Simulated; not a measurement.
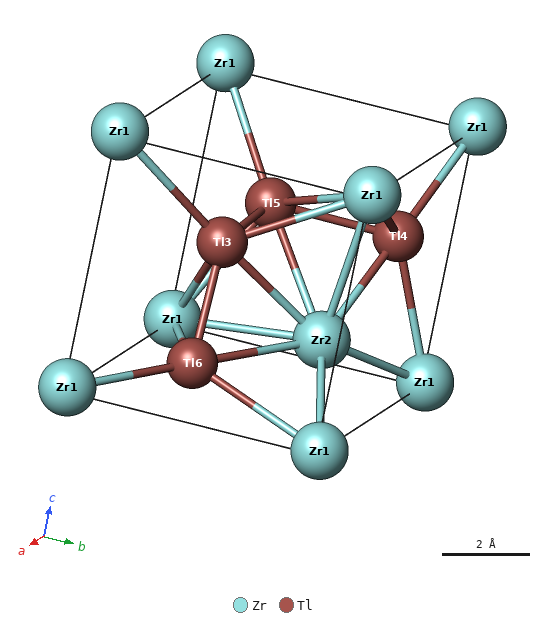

**Figure 1.** The structure (ball-and-stick view of the cell of the calculation, set on other vectors, seen slightly off an axis; atoms are numbered from 1 in the order of the input).

Density-of-states calculation of ZrTl2

ZrTl2 (6 atoms in the cell), computed with DFT with PBE, PAW plane waves, no spin polarisation.

The structure is a cell in which some sites were substituted by a generator. Figures and captions count atoms from 1; the log counts them from 0 in places.

### The input
```yaml
crystal:
  lattice:
    - [-0.019497, 4.360187, 4.361204]
    - [4.353182, -0.023736, 4.365443]
    - [4.327783, 4.339028, 0.001663]
  atoms:
    - { symbol: Zr, position: [0.978954, 0.028259, 0.99518] }
    - { symbol: Zr, position: [0.237267, 0.258193, 0.259528] }
    - { symbol: Tl, position: [0.602643, 0.614986, 0.647323] }
    - { symbol: Tl, position: [0.112977, 0.628287, 0.627204] }
    - { symbol: Tl, position: [0.620471, 0.631872, 0.123435] }
    - { symbol: Tl, position: [0.623215, 0.1359, 0.63139] }
kpoints:
  mp_grid: { grid: [4, 4, 4], shift: [0.0, 0.5, 0.5] }
magnetization:
  spin_polarized: false
scf:
  occupations: { method: fermi_dirac }
  lower_state_search: "off"
  max_iter: 200
hamiltonian:
  pseudopotentials: { kind: paw }
  xc: pbe
basis:
  ecutwfc: 420
  fft_grid_basis: typed
output:
  forces: true
  stress: true
  eigenvalues: true
  populations: true
  elf: true
  write_potential: true
  volumetric_format: npy
  dos:
    e_range: [-12, 8]
    de: 0.05
    projected: { site_lists: { Tl: [Tl], Zr: [Zr] } }
checkpoint:
  read: saved_state
```

Command:
```bash
dft run input.yaml --threads 2 --pin off --max-ram 2560MiB --backend cpu --events-out ev --progress --plain --runs-dir out
```

### Log
```
Warning: checkpoint.read: basis.xc_grid differs: saved 1, current 2 (points along each axis for each point of the dense box; where the key is left out runs that use forces, runs that use the stress, dielectric runs by a finite field, finite-displacement phonons, runs of phonons.displacement_patterns under a GGA or a meta-GGA, phonons by method: dfpt, dielectric runs by the response, runs on support functions, runs on PAW files under a meta-GGA or a hybrid on one, runs at kind: all_electron or under a hybrid on a GGA, runs under a text's formulas of a gradient, and runs on PAW files that evaluate rPW86 or Becke's exchange or LYP's correlation can take a finer level, which can go by the root key accuracy; a number is taken as typed: the saved number, typed, holds this deck to the state's level, where the deck is accepted there); the SCF iterates at this deck's level from the saved density; a trajectory continued from that state goes on on another energy surface; basis.xc_grid: 1, typed and accepted, keeps it on the saved one
Engine: dft, aarch64-unknown-linux-gnu
Pseudopotentials: kind: paw
Pseudopotential: Zr, paw, valence charge 12, recommended cutoff 420 eV (normal), Zr.paw
Pseudopotential: Tl, paw, valence charge 13, recommended cutoff 420 eV (normal), Tl.paw
Functional definition: PBE
  parameter kappa = 0.804
  parameter beta = 0.06672455060314922
  exchange = pbe_x(kappa = kappa, mu = beta*pi^2/3)
  correlation = pbe_c(beta = beta)
Crystal: 6 atoms, lattice volume = 165.538 Å³
Basis set: ecut = 420 eV, 3241 PW (Γ), exchange–correlation on 90×90×90 points (8 copies of the dense FFT grid, shifted against one another)
Bands: 46, of which v1, the nominal top of the filled ones, is band 38 counted from 1 (37 counted from 0)
Symmetry: 1 space group operations
Space group: P1 (ITA 1), of the structure as read, at distance tolerance 5.5e-5 Å
k-points: 32 of 64 (time reversal used)
Non-local potential: Zr, projectors of the file, l = 0: 3, l = 1: 2, l = 2: 2, l = 3: 2
Non-local potential: Tl, projectors of the file, l = 0: 2, l = 1: 2, l = 2: 2, l = 3: 1
PAW form: soft (Blöchl's): semilocal exchange-correlation on the pseudo side does not see the compensation charge
PAW one-centre angular grid: Zr, 590 points (default); XC on 64 Gauss nodes
PAW one-centre angular grid: Tl, 590 points (default); XC on 64 Gauss nodes
Initial density: read from a saved state, or passed on in memory by an earlier SCF of this step, an earlier step, the calling program or the single point that the run made first
Initial wavefunctions: pseudopotential atomic-orbital guess
Functional: x = pbe(κ = 0.804, μ = 0.2195149727645171), c = pbe(β = 0.06672455060314922)
iter 1 solved again at ethr=2.38e-7 eV; its pass at ethr=3.10e-3 eV (dr2=1.81e-4 eV) is discarded
SCF iter   1: F=—  HF=-54141.524269 eV  |F-HF|=—  |Δ(HF+E_count)|=         —  Δρ=2.89e-4  dr2=1.75e-4  ethr=2.38e-7  ⟨swp⟩=2.6  Hψ=9457  notcnv=0
preconditioner: auto → Kerker (q_TF=auto, 2.396 Å⁻¹)  [metal: Δε(μ)=0.004 eV  Ē_g=10.058 eV  σ=0.100 eV  W_gap=0.01  n_scr=44 (ndim 8)  ℏωp=22.4 eV  f_vac=0.000  D(μ)=4.68/eV (n_scr^D=26)]
SCF iter   2: F=—  HF=-54141.524322 eV  |F-HF|=—  |Δ(HF+E_count)|=   5.31e-5  Δρ=1.70e-4  dr2=7.02e-5  ethr=2.30e-7  ⟨swp⟩=1.0  Hψ=1472  notcnv=0
SCF iter   3: F=—  HF=-54141.524442 eV  |F-HF|=—  |Δ(HF+E_count)|=   1.20e-4  Δρ=3.29e-5  dr2=2.85e-6  ethr=9.23e-8  ⟨swp⟩=3.0  Hψ=2738  notcnv=0
SCF iter   4: F=—  HF=-54141.524442 eV  |F-HF|=—  |Δ(HF+E_count)|=   1.03e-7  Δρ=6.80e-6  dr2=1.04e-7  ethr=3.75e-9  ⟨swp⟩=2.0  Hψ=1757  notcnv=0
iter 5 did not close the SCF: its close was put off for the readings that it lacked (scf_convergence_deferred on its scf_iter line)
SCF iter   5: F=-54141.524442 eV  HF=-54141.524442 eV  |F-HF|=1.40e-9  |Δ(HF+E_count)|=   1.55e-8  Δρ=2.07e-6  dr2=9.02e-9  ethr=1.36e-10  ⟨swp⟩=3.0  Hψ=3098  notcnv=0
SCF iter   6: F=-54141.524442 eV  HF=-54141.524442 eV  |F-HF|=1.24e-10  |Δ(HF+E_count)|=  7.06e-10  Δρ=5.29e-7  dr2=6.45e-10  ethr=1.19e-11  ⟨swp⟩=4.7  Hψ=7403  notcnv=0
SCF 1 converged in 6 iterations: F = -54141.524442 eV  dr2 = 6.45e-10
  greatest PAW one-centre occupation: 0.996 electrons in one spin orbital (limit 2), on the Zr atom at site 1 (counted from 0), in its partial waves of l = 0
```

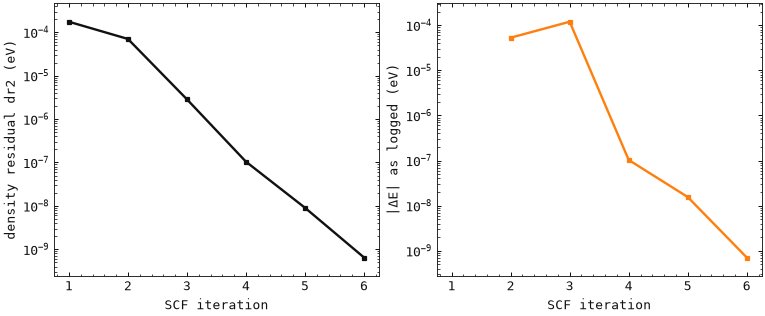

**Figure 2.** Convergence of the self-consistent field: density residual dr2 and size of the energy change against the SCF iteration. The residual falls at every step.

```
SCF converged after 6 iterations
Free energy (F): -54141.524442 eV
Harris-Foulkes:  -54141.524442 eV  (|F-HF|=1.24e-10)
Internal energy: -54141.366194 eV  (E = F + TS)
E sigma→0 (E₀):  -54141.445318 eV
Entropy (-TS):   -0.158248 eV (-26.375 meV/atom)
Fermi energy:    11.299072 eV
--- Per-component energies (eV) ---
  E_band       = -208.706112
  E_kinetic    = 1994.938969
  E_local      = -5021.544430  (includes V_loc(G=0)·N_el)
  E_nonlocal   = 1429.729328
  E_hartree    = 1797.312468
  E_xc         = -1238.233332
  E_vxc        = -941.091862  (∫ρ·V_xc dr)
  E_paw        = -46573.478916  (= ΣΔE_a)
  E_vpaw       = -1265.363048  (= ΣTr[D̂ρ^β])
  E_aug_tail   = 0.000186  (compensation charges beyond the density's cutoff)
  E_ewald      = -6530.090467
  E_smearing   = -0.158248  (= −TS)
  E_closure    = 0.000000  (closes the sum)
  Σ components = -54141.524442   (vs F -54141.524442, Δ=0.00e0)
--- Forces (eV/Å), atoms counted from 1 ---
  atom   1  Zr     0.00030139     0.05795715    -0.01320075
  atom   2  Zr    -0.01451817     0.09282817    -0.03550682
  atom   3  Tl     0.42677474    -0.08377418     0.48266544
  atom   4  Tl    -0.19997051    -0.19402316    -0.01393967
  atom   5  Tl     0.27813863     0.15442722    -0.02690052
  atom   6  Tl    -0.49072657    -0.02741738    -0.39311159
  max |Σ_I F_I| component: 6.10e-6 eV/Å
--- Stress (GPa, compression-positive) ---
       -3.722933       0.059154       0.114580
        0.059154      -4.082810      -0.008667
        0.114580      -0.008667      -4.013540
  P = ⅓ Tr σ = -3.9398 GPa (-39.398 kbar)
--- Band table (eV; the first three rows and the last of 32) ---
  k-point 0: bands = ["-38.6554", "-38.6456", "-16.6431", "-16.6330", "-16.6193", "-16.6047", "-16.5774", "-16.5552", "-1.4984", "-1.0057", "-0.9719", "-0.9622", "-0.8521", "-0.8193", "-0.4579", "-0.4465", "-0.4261", "-0.0744", "-0.0655", "-0.0498", "-0.0415", "-0.0309", "-0.0118", "0.0007", "0.0224", "0.3726", "0.3983", "0.4038", "1.5790", "6.1512", "6.8631", "7.1304", "8.6897", "8.7959", "9.3089", "9.5087", "9.6380", "9.8270", "11.7703", "11.7994", "11.8466", "11.9670", "12.7595", "12.9195", "13.5749", "13.6361"]
  k-point 1: bands = ["-38.6533", "-38.6477", "-16.6457", "-16.6369", "-16.6229", "-16.5926", "-16.5733", "-16.5619", "-1.2995", "-0.9295", "-0.8907", "-0.8484", "-0.6854", "-0.6158", "-0.4470", "-0.3719", "-0.3490", "-0.3082", "-0.1894", "-0.1700", "-0.0608", "-0.0518", "-0.0355", "-0.0157", "0.0099", "0.0859", "0.1634", "0.3924", "2.0946", "4.3969", "6.3087", "6.6433", "8.6035", "9.4410", "9.7478", "10.0402", "10.5538", "10.9701", "11.5162", "11.9442", "12.3809", "12.4856", "12.7083", "12.8701", "12.9826", "13.0330"]
  k-point 2: bands = ["-38.6527", "-38.6483", "-16.6455", "-16.6368", "-16.6235", "-16.5943", "-16.5735", "-16.5598", "-1.2475", "-0.9186", "-0.8385", "-0.8247", "-0.5939", "-0.5072", "-0.4540", "-0.4174", "-0.3412", "-0.3038", "-0.2441", "-0.2115", "-0.1088", "-0.0512", "-0.0474", "-0.0233", "-0.0093", "0.0191", "0.0858", "0.3941", "2.3388", "3.9304", "6.1270", "6.6065", "8.7339", "9.4897", "9.7409", "10.5376", "10.6072", "11.0023", "11.3392", "11.9884", "12.2984", "12.5960", "12.8114", "12.8859", "12.9038", "13.1162"]
  k-point 31: bands = ["-38.6514", "-38.6496", "-16.6489", "-16.6308", "-16.6183", "-16.6063", "-16.5780", "-16.5514", "-1.0036", "-0.9167", "-0.7785", "-0.7394", "-0.5565", "-0.5294", "-0.4323", "-0.4026", "-0.3158", "-0.3026", "-0.2589", "-0.2337", "-0.1985", "-0.1633", "-0.0579", "-0.0504", "-0.0130", "0.0127", "0.1147", "0.1282", "3.0259", "3.2027", "5.8930", "6.0457", "8.7101", "8.8342", "10.7837", "10.8669", "11.1915", "11.3015", "11.7874", "11.9068", "12.3001", "12.3457", "12.4626", "12.5137", "13.1168", "13.2227"]
--- Löwdin populations: 6 sites ---
  site symbol       q [e]
     0     Zr     11.3609
     1     Zr     11.3624
     2     Tl     13.2647
     3     Tl     13.2761
     4     Tl     13.2701
     5     Tl     13.2698
  spilling = 0.002580 (of n_electrons = 76.000000)
```

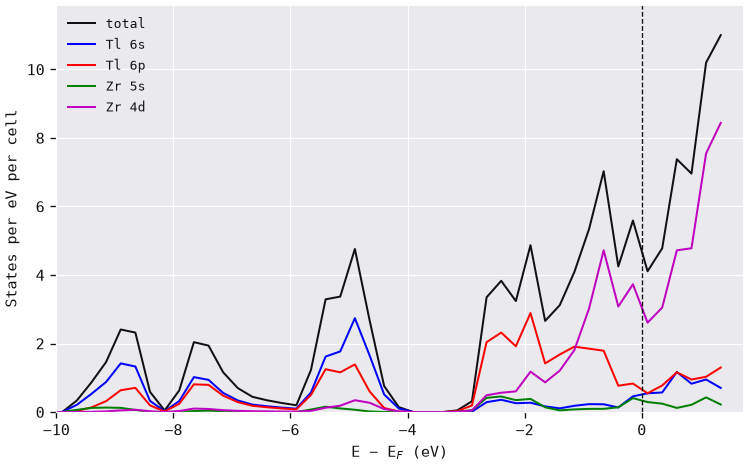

**Figure 3.** Density of states (projected on Löwdin-orthogonalised atomic shells), with energies from the Fermi level. There are states at the Fermi level: a metal at this level of theory. The curves stop near 1.3 eV above the Fermi level, where the computed bands end.

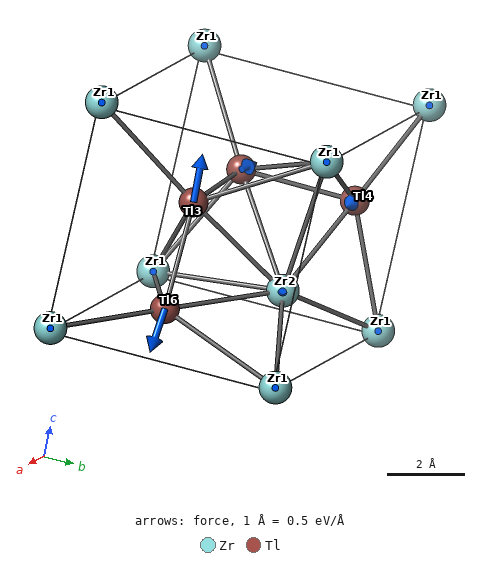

**Figure 4.** Forces on the atoms as blue arrows (ball-and-stick view of the cell of the calculation, set on other vectors, seen slightly off an axis; atoms are numbered from 1 in the order of the input). The largest act on Tl3 (0.65 eV/Å); Tl6 (0.63 eV/Å); Tl5 (0.32 eV/Å); Tl4 (0.28 eV/Å). The geometry is not a stationary point of this energy.

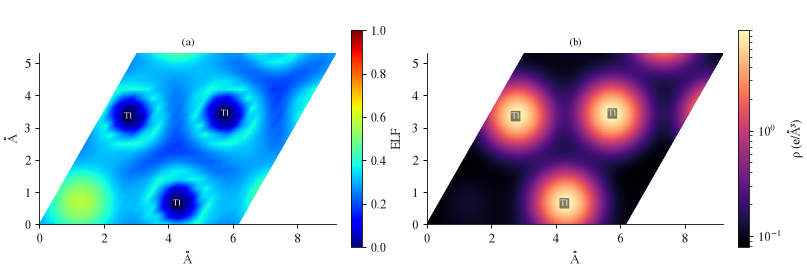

**Figure 5.** (a) electron localisation function; (b) valence pseudo-density on the plane of lattice vectors 2 and 3 of the input at fractional height 0.603 along vector 1, interpolated from points about 0.3 Å apart. The plane passes within 0.2 Å of Tl sites. The density in this plane falls to 0.078 e/Å³ at its lowest. The fields are smooth PAW fields, not the true ones close to the nuclei.

### Summary

| quantity | value |
| --- | --- |
| outcome | converged |
| space group (tolerance 0.01 Å) | P1 (1) |
| electrons treated | 76 |
| free energy | −54141.5244 eV |
| Fermi energy | 11.299 eV |
| pressure | −3.94 GPa |
| electronic character | metal |
| largest force (length of the vector) | 0.650 eV/Å |
| hardware | 2 threads of an Arm (aarch64) CPU, shared host |
| wall time | 27 s (CPU time 55 s) |
| peak memory | 0.54 GiB |

### Remarks

Spin–orbit coupling is left out, which matters for Tl.
